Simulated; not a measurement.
# Ta2CrB2: what a guessed cell relaxes into

Where does this trial cell of Ta2CrB2 go when cell and atoms are let free?

Computed with an electronic-structure code (DFT PBE, scalar-relativistic, plane waves, PAW, unless a step's input says otherwise).

**1. The structure to begin with**

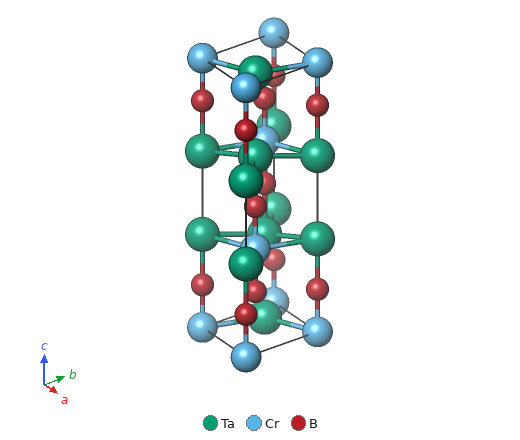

Start, viewed slightly off an axis; tantalum teal, chromium blue, boron red. Atoms on the faces are drawn again on the opposite ones. The cell drawn here is the conventional one.

As a file:

```cif
data_structure
_symmetry_space_group_name_H-M 'R-3m:H'
_symmetry_Int_Tables_number 166
_cell_length_a 4.3978
_cell_length_b 4.3978
_cell_length_c 10.5996
_cell_angle_alpha 90.000
_cell_angle_beta 90.000
_cell_angle_gamma 120.000
_cell_volume 177.54
loop_
_atom_site_label
_atom_site_type_symbol
_atom_site_symmetry_multiplicity
_atom_site_Wyckoff_symbol
_atom_site_fract_x
_atom_site_fract_y
_atom_site_fract_z
_atom_site_occupancy
Ta1 Ta 6 c 0.33333 0.66667 0.32135 1
Cr1 Cr 3 a 0.00000 0.00000 0.00000 1
B1 B 6 c 0.33333 0.66667 0.50845 1
```

A structure generator made this guess: random cell by space group and Wyckoff sites (R-3m, No. 166). Its size is a rough estimate.

**2. The guess as it stands, on a coarse mesh**

The input, input.yaml:

```yaml
crystal:
  lattice:
    - [2.19892269, 1.2695486, 3.53318819]
    - [-2.19892269, 1.2695486, 3.53318819]
    - [0.0, -2.53909721, 3.53318819]
  atoms:
    - { symbol: Ta, position: [0.65468187, 0.65468187, 0.65468187] }
    - { symbol: Ta, position: [0.34531813, 0.34531813, 0.34531813] }
    - { symbol: Cr, position: [0.0, 0.0, 0.0], spin: 3.0 }
    - { symbol: B, position: [0.84178179, 0.84178179, 0.84178179] }
    - { symbol: B, position: [0.15821821, 0.15821821, 0.15821821] }
basis:
  ecutwfc: 420
kpoints:
  mp_grid: { grid: [6, 6, 6] }
hamiltonian:
  xc: pbe
scf:
  occupations: { method: gaussian, width: 0.1 }
  lower_state_search: "off"
output:
  forces: true
  stress: true
  eigenvalues: true
  populations: true
magnetization:
  spin_polarized: true
```

On the command line:

```console
$ dft run input.yaml --threads 1 --pin off --max-ram 2560MiB --backend cpu --events-out ev --progress --plain --runs-dir out
```

Output, shortened:

```text
[...]
SCF converged after 18 iterations
Magnetization: -0.0000 μB (23.0000 up, 23.0000 down)
Absolute magnetization: 0.0000 μB (∫|ρ↑−ρ↓|, with the PAW one-centre terms)
Spin contamination: 0.0000 ħ² per cell (⟨S²⟩ above its minimum at these occupations)
Per-site moments (μB) at R_I (Å): [(1.869134726853896e-7, 0.8180607942712567), (1.869134726526776e-7, 0.8180607942712568), (-1.7176857436375244e-6, 0.6917807048809882), (-3.548931237634056e-7, 0.6917807048809883), (-3.5489312372661935e-7, 0.6917807048809882)]
Free energy (F): -23544.350939 eV
[...]
E sigma→0 (E₀):  -23544.342949 eV
Entropy (-TS):   -0.015979 eV (-3.196 meV/atom)
Fermi energy:    17.528313 eV
[...]
--- Forces (eV/Å), atoms counted from 1 ---
  atom   1  Ta     0.00000000     0.00000000    -6.47577579
  atom   2  Ta     0.00000000    -0.00000000     6.47577579
  atom   3  Cr     0.00000000     0.00000000     0.00000000
  atom   4  B      0.00000000     0.00000000    -2.71604095
  atom   5  B      0.00000000    -0.00000000     2.71604095
[...]
--- Stress (GPa, compression-positive) ---
       34.283403      -0.000000       0.000000
        0.000000      34.283403      -0.000000
       -0.000000      -0.000000     111.751396
  P = ⅓ Tr σ = 60.1061 GPa (601.061 kbar)
--- Band table (eV; the first three rows and the last of 64) ---
[...]
--- Löwdin populations: 5 sites ---
  site symbol       q [e]    m [muB]
     0     Ta     12.6373     0.0000
     1     Ta     12.6373     0.0000
     2     Cr     13.9075    -0.0000
     3      B      3.3406    -0.0000
     4      B      3.3406    -0.0000
  spilling = 0.002973 (of n_electrons = 46.000000)
```

Run time: 32 s. Hardware: 1 thread of Intel Xeon at 2.50GHz (Skylake/Cascade Lake), shared host; peak memory 0.43 GiB.

Per atom:

```tsv
atom	Löwdin electrons
Ta1	12.64
Ta2	12.64
Cr3	13.91
B4	3.34
B5	3.34
```

Read-out: pressure 60.1 GPa, largest force 6.48 eV/Å, gap on this mesh none (metal). A cheap, loose relaxation comes first.

**3. Rough relaxation on the coarse mesh**

Changes to input.yaml since step 2:

```diff
@@ -27 +27,6 @@
   spin_polarized: true
+relax:
+  adjacent_minimum: "off"
+  f_tol: 0.04
+  max_steps: 70
+  cell: { stress_tol: 0.4 }
```

On the command line:

```console
$ dft run input.yaml --threads 1 --pin off --max-ram 2560MiB --backend cpu --events-out ev --progress --plain --runs-dir out
```

Output:

```text
Warning: RAYON_NUM_THREADS=1 ignored (pool sized by the plan → 1); use --threads N
Engine: dft, x86_64-unknown-linux-gnu
Pseudopotentials: kind: paw
Pseudopotential: Ta, paw, valence charge 13, recommended cutoff 420 eV (normal), Ta.paw
Pseudopotential: Cr, paw, valence charge 14, recommended cutoff 420 eV (normal), Cr.paw
Pseudopotential: B, paw, valence charge 3, recommended cutoff 420 eV (normal), B.paw
Functional definition: PBE
  parameter kappa = 0.804
  parameter beta = 0.06672455060314922
  exchange = pbe_x(kappa = kappa, mu = beta*pi^2/3)
  correlation = pbe_c(beta = beta)
Crystal: 5 atoms, lattice volume = 59.180 Å³
Basis set: ecut = 420 eV, 1175 PW (Γ), exchange–correlation on 60×60×60 points (8 copies of the dense FFT grid, shifted against one another)
Bands: 30, of which v1, the nominal top of the filled ones, is band 23 counted from 1 (22 counted from 0)
Symmetry: 12 space group operations
Space group: R-3m (ITA 166), of the structure as read, at distance tolerance 3.9e-5 Å
Magnetic group: BNS 166.97 (UNI 1327), of the structure as read, at distance tolerance 3.9e-5 Å
k-points: 32 of 216
Non-local potential: Ta, projectors of the file, l = 0: 3, l = 1: 2, l = 2: 2, l = 3: 1
Non-local potential: Cr, projectors of the file, l = 0: 3, l = 1: 2, l = 2: 3, l = 3: 1
Non-local potential: B, projectors of the file, l = 0: 2, l = 1: 2, l = 2: 1
PAW form: soft (Blöchl's): semilocal exchange-correlation on the pseudo side does not see the compensation charge
PAW one-centre angular grid: Ta, 590 points (default); XC on 64 Gauss nodes
PAW one-centre angular grid: Cr, 590 points (default); XC on 64 Gauss nodes
PAW one-centre angular grid: B, 110 points (default); XC on 64 Gauss nodes
Initial density: superposition of atomic densities (chi_scale 0.1, normalization cell)
Starting moments: Σ|m| = 3 μB on 1 of 5 sites
Initial wavefunctions: pseudopotential atomic-orbital guess
Functional: x = pbe(κ = 0.804, μ = 0.2195149727645171), c = pbe(β = 0.06672455060314922)
SCF iter   1: F=—  HF=-23546.400960 eV  |F-HF|=—  |Δ(HF+E_count)|=         —  Δρ=1.33e-1 (↑1.33e-1 ↓5.29e-2)  dr2=1.54e1  dr2_m=2.29e0  M=1.142 μB ∫|m|=1.407 μB  β_m=0.30  ethr=3.10e-3  ⟨swp⟩=5.4  Hψ=7306  notcnv=0
preconditioner: auto → Kerker (q_TF=auto, 2.616 Å⁻¹)  [metal: Δε(μ)=0.020 eV  Ē_g=6.114 eV  σ=0.100 eV  W_gap=0.11  n_scr=14 (ndim 8)  ℏωp=22.6 eV  f_vac=0.000  D(μ)=3.27/eV (n_scr^D=26)]
spin=Collinear: Kerker preconditioning applied to the charge; magnetization (m = ρ↑ − ρ↓) channel mixes plain (no charge-response kernel on spin).
SCF iter   2: F=—  HF=-23544.428149 eV  |F-HF|=—  |Δ(HF+E_count)|=    1.97e0  Δρ=7.25e-2 (↑5.07e-2 ↓7.25e-2)  dr2=3.61e0  dr2_m=1.50e0  M=1.153 μB ∫|m|=1.640 μB  β_m=0.30  ethr=3.10e-3  ⟨swp⟩=3.0  Hψ=4454  notcnv=0  defer=113
SCF iter   3: F=—  HF=-23544.049362 eV  |F-HF|=—  |Δ(HF+E_count)|=   3.79e-1  Δρ=6.15e-2 (↑6.15e-2 ↓5.31e-2)  dr2=1.34e0  dr2_m=1.51e0  M=1.195 μB ∫|m|=1.674 μB  β_m=0.30  ethr=3.10e-3  ⟨swp⟩=2.1  Hψ=2615  notcnv=0  defer=117
SCF iter   4: F=—  HF=-23543.795176 eV  |F-HF|=—  |Δ(HF+E_count)|=   2.54e-1  Δρ=5.47e-2 (↑4.77e-2 ↓5.47e-2)  dr2=3.35e-1  dr2_m=1.39e0  M=1.227 μB ∫|m|=1.721 μB  β_m=0.30  ethr=2.91e-3  ⟨swp⟩=2.4  Hψ=3069  notcnv=0  defer=123
SCF iter   5: F=—  HF=-23543.907272 eV  |F-HF|=—  |Δ(HF+E_count)|=   1.12e-1  Δρ=4.55e-2 (↑4.55e-2 ↓3.91e-2)  dr2=2.86e-2  dr2_m=9.65e-1  M=1.055 μB ∫|m|=1.547 μB  β_m=0.30  ethr=7.27e-4  ⟨swp⟩=2.2  Hψ=3115  notcnv=0  defer=123
Mixer restart at iter 5: flushing history
spin-set hold released at iteration 5 (the charge has settled, or the pull on large starting moments outlasts its swing): the magnetisation degrees of freedom join the quasi-Newton model from the next iteration; the mixer history was flushed
SCF iter   6: F=—  HF=-23544.032403 eV  |F-HF|=—  |Δ(HF+E_count)|=   1.25e-1  Δρ=3.56e-2 (↑3.34e-2 ↓3.56e-2)  dr2=2.55e-2  dr2_m=6.45e-1  M=0.923 μB ∫|m|=1.401 μB  β_m=0.61  ethr=6.23e-5  ⟨swp⟩=2.1  Hψ=3123  notcnv=0  defer=124
SCF iter   7: F=—  HF=-23544.528365 eV  |F-HF|=—  |Δ(HF+E_count)|=   4.96e-1  Δρ=4.66e-2 (↑4.66e-2 ↓1.48e-2)  dr2=2.71e0  dr2_m=1.47e-1  M=0.392 μB ∫|m|=0.724 μB  β_m=0.22  ethr=5.55e-5  ⟨swp⟩=2.7  Hψ=4199  notcnv=0  defer=124  recentre
SCF iter   8: F=—  HF=-23544.234694 eV  |F-HF|=—  |Δ(HF+E_count)|=   2.94e-1  Δρ=1.90e-2 (↑1.82e-2 ↓1.90e-2)  dr2=6.15e-3  dr2_m=1.87e-1  M=0.634 μB ∫|m|=1.000 μB  β_m=0.53  ethr=5.55e-5  ⟨swp⟩=3.0  Hψ=4312  notcnv=0  defer=121
SCF iter   9: F=—  HF=-23544.336165 eV  |F-HF|=—  |Δ(HF+E_count)|=   1.01e-1  Δρ=5.52e-3 (↑5.52e-3 ↓4.15e-3)  dr2=3.35e-3  dr2_m=1.25e-2  M=0.200 μB ∫|m|=0.420 μB  β_m=0.77  ethr=1.34e-5  ⟨swp⟩=2.9  Hψ=3946  notcnv=0  defer=114
SCF iter  10: F=—  HF=-23544.349428 eV  |F-HF|=—  |Δ(HF+E_count)|=   1.33e-2  Δρ=1.49e-3 (↑1.49e-3 ↓1.23e-3)  dr2=1.05e-3  dr2_m=8.38e-4  M=0.038 μB ∫|m|=0.118 μB  β_m=0.88  ethr=7.27e-6  ⟨swp⟩=2.3  Hψ=3588  notcnv=0  defer=112
SCF iter  11: F=—  HF=-23544.350575 eV  |F-HF|=—  |Δ(HF+E_count)|=   1.15e-3  Δρ=1.11e-3 (↑4.05e-4 ↓1.11e-3)  dr2=7.92e-4  dr2_m=2.08e-4  M=0.040 μB ∫|m|=0.083 μB  β_m=0.91  ethr=2.28e-6  ⟨swp⟩=2.0  Hψ=2985  notcnv=0  defer=110
SCF iter  12: F=—  HF=-23544.350872 eV  |F-HF|=—  |Δ(HF+E_count)|=   2.97e-4  Δρ=2.97e-4 (↑2.97e-4 ↓2.28e-4)  dr2=1.33e-5  dr2_m=3.63e-5  M=0.018 μB ∫|m|=0.034 μB  β_m=0.95  ethr=1.72e-6  ⟨swp⟩=2.0  Hψ=2520  notcnv=0  defer=110
SCF iter  13: F=—  HF=-23544.350930 eV  |F-HF|=—  |Δ(HF+E_count)|=   5.80e-5  Δρ=2.37e-4 (↑2.37e-4 ↓5.82e-5)  dr2=4.90e-5  dr2_m=7.96e-6  M=0.008 μB ∫|m|=0.014 μB  β_m=0.98  ethr=2.89e-8  ⟨swp⟩=2.4  Hψ=3485  notcnv=0  defer=110
SCF iter  14: F=—  HF=-23544.350938 eV  |F-HF|=—  |Δ(HF+E_count)|=   7.91e-6  Δρ=8.28e-5 (↑1.70e-5 ↓8.28e-5)  dr2=5.59e-6  dr2_m=8.34e-7  M=0.002 μB ∫|m|=0.004 μB  β_m=0.99  ethr=2.89e-8  ⟨swp⟩=2.0  Hψ=3307  notcnv=0  defer=110
SCF iter  15: F=—  HF=-23544.350939 eV  |F-HF|=—  |Δ(HF+E_count)|=   4.41e-7  Δρ=2.23e-5 (↑6.60e-6 ↓2.23e-5)  dr2=3.73e-7  dr2_m=6.76e-8  M=0.001 μB ∫|m|=0.001 μB  β_m=0.99  ethr=1.22e-8  ⟨swp⟩=1.8  Hψ=2128  notcnv=0  defer=110
iter 16 did not close the SCF: its close was put off for a magnetic moment that had not settled (scf_convergence_deferred on its scf_iter line)
SCF iter  16: F=-23544.350939 eV  HF=-23544.350939 eV  |F-HF|=1.85e-8  |Δ(HF+E_count)|=   3.75e-8  Δρ=3.83e-6 (↑1.92e-6 ↓3.83e-6)  dr2=2.09e-8  dr2_m=1.28e-9  M=-0.000 μB ∫|m|=0.000 μB  β_m=1.00  ethr=2.17e-10  ⟨swp⟩=9.3  Hψ=8255  notcnv=0
iter 17 did not close the SCF: its close was put off for a magnetic moment that had not settled (scf_convergence_deferred on its scf_iter line)
SCF iter  17: F=-23544.350939 eV  HF=-23544.350939 eV  |F-HF|=6.91e-10  |Δ(HF+E_count)|=   1.28e-9  Δρ=9.10e-7 (↑3.99e-7 ↓9.10e-7)  dr2=8.01e-10  dr2_m=1.24e-10  M=-0.000 μB ∫|m|=0.000 μB  β_m=1.00  ethr=4.54e-11  ⟨swp⟩=2.0  Hψ=4695  notcnv=0
SCF iter  18: F=-23544.350939 eV  HF=-23544.350939 eV  |F-HF|=1.09e-11  |Δ(HF+E_count)|=  1.75e-10  Δρ=1.01e-7 (↑5.89e-8 ↓1.01e-7)  dr2=1.12e-11  dr2_m=2.00e-12  M=-0.000 μB ∫|m|=0.000 μB  ethr=1.74e-12  ⟨swp⟩=1.0  Hψ=4656  notcnv=0
WARN: the starting moments were not kept: the SCF closed with an absolute magnetisation of 5.3e-6 μB, where they sum to 3 μB in size (1 site). That is at most 0.1 of that sum. Measured as dr2_m measures the in/out step, that magnetisation stands 7.1e-12 eV from none, at or under the dr2_threshold of 1.0e-7 eV: it is no larger than a step whose dr2_m would equal this threshold. The system may hold no moment; this SCF shows only that its start led to no more than that. To try another start: raise the starting moments (crystal.atoms[].spin, magnetization.per_species, magnetization.initial_magnetization, or on a non-collinear deck that types none of these the spinor_matrix: blocks that start its atoms; where the total moment is fixed, keep their sum and leave initial_magnetization as it is; typed ones take the place of any that the run laid by itself, positive ones on a crystal's lanthanoids without a Hubbard term where scf.initial_density.shell_occupations: [] is typed) or, if the notice of its spin-set hold's release reads "site moments contracting" or "site moments show no strong build", lengthen the hold (scf.mixing.spin_hold: { on: { confirm: 4 } }). Each may lead to a state that holds a moment. A second SCF, from the converged charge density, with the starting moments and any scf.initial_density.shell_occupations laid on it anew, would have followed, and was not run: the deck does not ask for one (magnetization.retry_lost_moments is false, the default). To let it run, set magnetization.retry_lost_moments: true and run the deck again, where that key's refused combinations let it; where memory then withholds it, that run's warning says so.
SCF 1 converged in 18 iterations: F = -23544.350939 eV  dr2 = 1.12e-11
relax step   1: F+E_penalty+E_count = -23544.35093872 eV  Δ(F+E_penalty+E_count) = +0.000e0 eV  max|allowed force component| = 6.476e0 eV/Å  Δτ_max = 0.0000 Å  P = +60.106 GPa  Ω = 59.180 Å³  (18 SCF iters, dr2 threshold 1.00e-7 eV, accepted)
[... from here on, the SCF cycles and remarks between the steps are left out ...]
relax step   2: F+E_penalty+E_count = -23547.68925740 eV  Δ(F+E_penalty+E_count) = -3.338e0 eV  max|allowed force component| = 3.869e0 eV/Å  Δτ_max = 0.1947 Å  P = +15.208 GPa  Ω = 66.592 Å³  energy of the carried Pulay correction = -6.333e-3 eV  (19 SCF iters, dr2 threshold 5.00e-7 eV, accepted)
relax step   3: F+E_penalty+E_count = -23549.23703238 eV  Δ(F+E_penalty+E_count) = -1.548e0 eV  max|allowed force component| = 1.679e0 eV/Å  Δτ_max = 0.1949 Å  P = +1.900 GPa  Ω = 66.540 Å³  energy of the carried Pulay correction = -6.291e-3 eV  (13 SCF iters, dr2 threshold 5.00e-7 eV, accepted)
relax step   4: F+E_penalty+E_count = -23549.85107232 eV  Δ(F+E_penalty+E_count) = -6.140e-1 eV  max|allowed force component| = 8.073e-1 eV/Å  Δτ_max = 0.1253 Å  P = -1.455 GPa  Ω = 65.847 Å³  energy of the carried Pulay correction = -5.730e-3 eV  (12 SCF iters, dr2 threshold 5.00e-7 eV, accepted)
relax step   5: F+E_penalty+E_count = -23549.95504291 eV  Δ(F+E_penalty+E_count) = -1.040e-1 eV  max|allowed force component| = 7.130e-1 eV/Å  Δτ_max = 0.0293 Å  P = -0.579 GPa  Ω = 64.728 Å³  energy of the carried Pulay correction = -4.812e-3 eV  (11 SCF iters, dr2 threshold 5.00e-7 eV, accepted)
relax step   6: F+E_penalty+E_count = -23549.99947640 eV  Δ(F+E_penalty+E_count) = -4.443e-2 eV  max|allowed force component| = 7.455e-1 eV/Å  Δτ_max = 0.0974 Å  P = -0.001 GPa  Ω = 63.087 Å³  energy of the carried Pulay correction = -3.433e-3 eV  (12 SCF iters, dr2 threshold 5.00e-7 eV, accepted)
relax step   7: F+E_penalty+E_count = -23550.03040606 eV  Δ(F+E_penalty+E_count) = -3.093e-2 eV  max|allowed force component| = 3.422e-1 eV/Å  Δτ_max = 0.0497 Å  P = -0.611 GPa  Ω = 63.743 Å³  energy of the carried Pulay correction = -3.989e-3 eV  (11 SCF iters, dr2 threshold 5.00e-7 eV, accepted)
relax step   8: F+E_penalty+E_count = -23550.03628851 eV  Δ(F+E_penalty+E_count) = -5.882e-3 eV  max|allowed force component| = 3.531e-2 eV/Å  Δτ_max = 0.0094 Å  P = +0.613 GPa  Ω = 63.261 Å³  energy of the carried Pulay correction = -3.581e-3 eV  (10 SCF iters, dr2 threshold 5.00e-7 eV, accepted)
relax step   9: F+E_penalty+E_count = -23550.03650632 eV  Δ(F+E_penalty+E_count) = -2.178e-4 eV  max|allowed force component| = 3.142e-2 eV/Å  Δτ_max = 0.0027 Å  P = -0.280 GPa  Ω = 63.543 Å³  energy of the carried Pulay correction = -3.820e-3 eV  (9 SCF iters, dr2 threshold 5.00e-7 eV, accepted)
relax step  10: F+E_penalty+E_count = -23550.04993241 eV  Δ(F+E_penalty+E_count) = -1.343e-2 eV  max|allowed force component| = 3.230e-2 eV/Å  Δτ_max = 0.0000 Å  P = -0.051 GPa  Ω = 63.543 Å³  stress off target by 3.60e-1 GPa  SCF on the basis re-selected at this cell (its energy is not comparable with the rows above)  (7 SCF iters)
basis re-selected at this cell: Δ(F+E_penalty+E_count) = -1.343e-2 eV, ΔP = +0.229 GPa vs the last step (what re-selecting the basis moved, of the pressure what is left beyond the Pulay correction that the steps carried, after the strain that the cell walked since its last selection, with what the two solves' SCF thresholds leave and, on support functions, any second-order correction that the steps lacked; it is no measure of the basis error at this ecutwfc). The dense FFT grid was sized anew with the basis: this SCF ran on 32×32×32 points, the steps before it on 30×30×30, so part of this shift can come from that change (see relax.cell in the input reference). This SCF's stress stands 3.60e-1 GPa from its target on what of the cell is left free (relax.cell.stress_tol is 4.00e-1 GPa) and its largest allowed force component is 3.23e-2 eV/Å (relax.f_tol is 4.00e-2 eV/Å): within both
SCF converged after 7 iterations
Magnetization: -0.0000 μB (23.0000 up, 23.0000 down)
Absolute magnetization: 0.0000 μB (∫|ρ↑−ρ↓|, with the PAW one-centre terms)
Spin contamination: 0.0000 ħ² per cell (⟨S²⟩ above its minimum at these occupations)
Per-site moments (μB) at R_I (Å): [(4.80521175640226e-7, 0.9918927622605294), (4.805211756885202e-7, 0.9918927622605305), (-1.9334723553767064e-6, 0.960496353926015), (-7.313328526848338e-8, 0.9604963539260164), (-7.313328526137962e-8, 0.960496353926015)]
Free energy (F): -23550.049932 eV
Harris-Foulkes:  -23550.049932 eV  (|F-HF|=1.84e-9)
Internal energy: -23550.033702 eV  (E = F + TS)
E sigma→0 (E₀):  -23550.041817 eV
Entropy (-TS):   -0.016230 eV (-3.246 meV/atom)
Fermi energy:    16.533180 eV
--- Per-component energies (eV) ---
  E_band       = -387.340807
  E_kinetic    = 1165.891641
  E_local      = -2991.023454  (includes V_loc(G=0)·N_el)
  E_nonlocal   = 136.954198
  E_hartree    = 1218.204435
  E_xc         = -638.546603
  E_vxc        = -659.656969  (∫ρ·V_xc dr)
  E_paw        = -18148.397748  (= ΣΔE_a)
  E_vpaw       = -475.918272  (= ΣTr[D̂ρ^β])
  E_aug_tail   = 0.000657  (compensation charges beyond the density's cutoff)
  E_ewald      = -4293.116828
  E_smearing   = -0.016230  (= −TS)
  E_closure    = 0.000000  (closes the sum)
  Σ components = -23550.049932   (vs F -23550.049932, Δ=0.00e0)
--- Forces (eV/Å), atoms counted from 1 ---
  atom   1  Ta     0.00000000    -0.00000000     0.03230415
  atom   2  Ta     0.00000000     0.00000000    -0.03230415
  atom   3  Cr    -0.00000000     0.00000000     0.00000000
  atom   4  B     -0.00000000     0.00000000    -0.02325256
  atom   5  B     -0.00000000    -0.00000000     0.02325256
  max |Σ_I F_I| component: 1.85e-17 eV/Å
--- Stress (GPa, compression-positive) ---
       -0.255943       0.000000       0.000000
        0.000000      -0.255943      -0.000000
        0.000000      -0.000000       0.359740
  P = ⅓ Tr σ = -0.0507 GPa (-0.507 kbar)
--- Band table (eV; the first three rows and the last of 64) ---
  k-point 0 ↑: bands = ["-54.8109", "-50.8300", "-50.6684", "-26.3361", "-26.1675", "-26.1675", "-18.0008", "-17.5124", "-17.5124", "-17.2106", "-17.2106", "-16.8566", "5.9183", "11.7328", "12.2795", "12.2795", "13.6002", "13.9004", "13.9004", "15.4711", "15.4711", "15.7531", "15.8974", "16.9692", "16.9692", "18.0535", "18.0535", "19.2925", "19.2925", "19.9054"]
[... 3 lines left out ...]
--- Relaxed structure (9 steps of the walk, 9 accepted, 1 SCFs on fresh bases) ---
  F+E_penalty+E_count = -23550.04993241 eV   max|allowed force component| = 3.230e-2 eV/Å   (the final SCF, on the basis selected at the relaxed cell)
  cell:  # Å, volume = 63.5429 Å³
    - [2.1362865391203476, 1.2333856065313016, 4.0193659317756545]
    - [-2.1362865391203476, 1.2333856065313016, 4.0193659317756545]
    - [-1.4467373999975984e-33, -2.466771218750619, 4.019365930030226]
  atoms:
    - { symbol: Ta, position: [0.6074783431754898, 0.6074783431754898, 0.6074783431754898] }
    - { symbol: Ta, position: [0.39252165682451023, 0.39252165682451023, 0.39252165682451023] }
    - { symbol: Cr, position: [-1.0474232384570124e-18, -1.0474232384570128e-18, -1.0474232379215045e-18] }
    - { symbol: B, position: [0.806895245885545, 0.806895245885545, 0.806895245885545] }
    - { symbol: B, position: [0.19310475411445485, 0.19310475411445485, 0.19310475411445482] }
--- Löwdin populations: 5 sites ---
  site symbol       q [e]    m [muB]
     0     Ta     12.5432     0.0000
     1     Ta     12.5432     0.0000
     2     Cr     13.7680    -0.0000
     3      B      3.4834    -0.0000
     4      B      3.4834    -0.0000
  spilling = 0.003887 (of n_electrons = 46.000000)
```

Wall time 3.7 min (1 thread of Intel Xeon at 2.50GHz (Skylake/Cascade Lake), shared host); peak memory 0.46 GiB.

The steps of the relaxation:

| step | energy from step 1 (eV/cell) | largest force component (eV/Å) | pressure (GPa) | volume (Å³) |
| --- | --- | --- | --- | --- |
| 1 | 0.0000 | 6.4758 | 60.11 | 59.18 |
| 2 | -3.3383 | 3.8692 | 15.21 | 66.59 |
| 3 | -4.8861 | 1.6788 | 1.90 | 66.54 |
| 4 | -5.5001 | 0.8073 | -1.46 | 65.85 |
| 5 | -5.6041 | 0.7130 | -0.58 | 64.73 |
| 6 | -5.6485 | 0.7455 | 0.00 | 63.09 |
| 7 | -5.6795 | 0.3422 | -0.61 | 63.74 |
| 8 | -5.6853 | 0.0353 | 0.61 | 63.26 |
| 9 | -5.6856 | 0.0314 | -0.28 | 63.54 |
| 10 | -5.6990 | 0.0323 | -0.05 | 63.54 |

Step 1 is the start. Step 10 repeats the geometry before it on a plane-wave basis chosen anew for that cell, so its energy need not be comparable with the rows above.

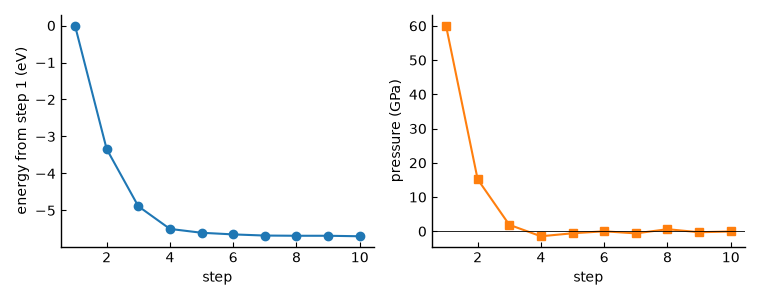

Energy and pressure along the relaxation.

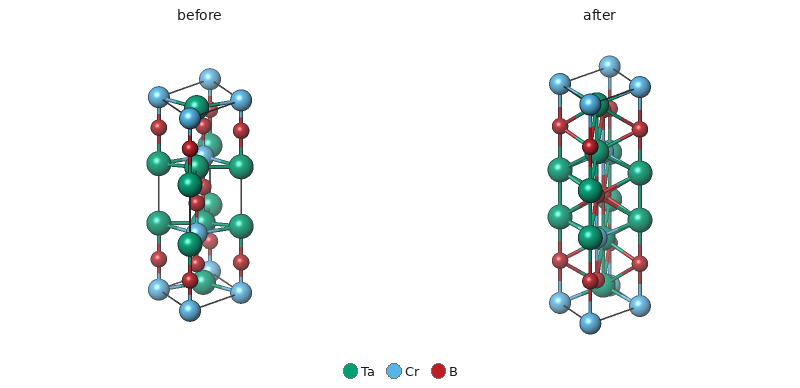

The structure before (left) and after (right) the relaxation, drawn at the same scale.

Lengths and angles in the start's conventional setting:

|  | before | after | change |
| --- | --- | --- | --- |
| a (Å) | 4.398 | 4.273 | -2.8 % |
| b (Å) | 4.398 | 4.273 | -2.8 % |
| c (Å) | 10.600 | 12.058 | +13.8 % |
| volume (Å³/atom) | 11.84 | 12.71 | +7.4 % |
| shortest distance (Å) | 1.677 | 2.328 | +38.8 % |
| space group (0.01 Å) | R-3m | R-3m | same |

The run keeps the 12 symmetry operations of the start, so it could not have lowered the symmetry.

Site by site:

```tsv
atom	Löwdin electrons
Ta1	12.54
Ta2	12.54
Cr3	13.77
B4	3.48
B5	3.48
```

The Löwdin counts miss 0.18 of the 46 electrons, which the atomic orbitals do not span, so they are no charges.

(Continued in part 2 of 2.)
